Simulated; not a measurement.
# Where I sits on Rh(111)

I atoms on one face of a Rh(111) slab of four planes, one for every four atoms of the outermost plane. The atoms were relaxed with PBE. Deeper planes are drawn paler.

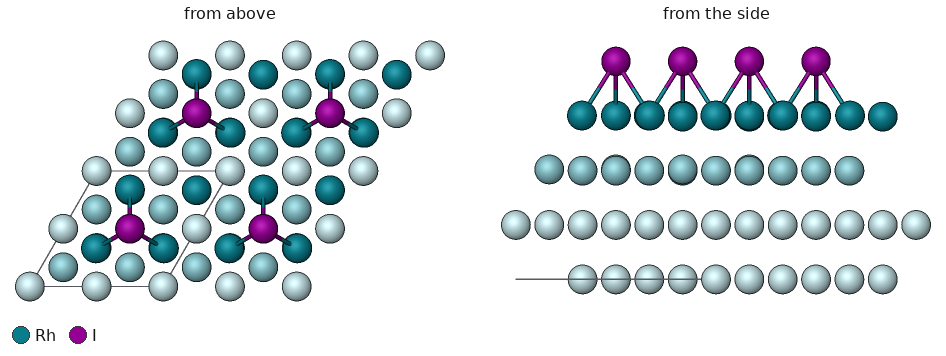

Each I sits in a hollow between three atoms, 2.19 Å above the outermost plane of Rh, with I–Rh distances of 2.69 Å. No atom of the second plane lies below it, which makes it the fcc hollow. Whether another site would be lower in energy isn't told by this run.

Measured cost: 62 s on 4 threads of Intel Xeon Platinum 8375C at 2.90GHz (Ice Lake), shared host (relaxation of atoms and DOS, PBE, Rh16I, 17 atoms, k-mesh 6×6×1, cutoff 420 eV).
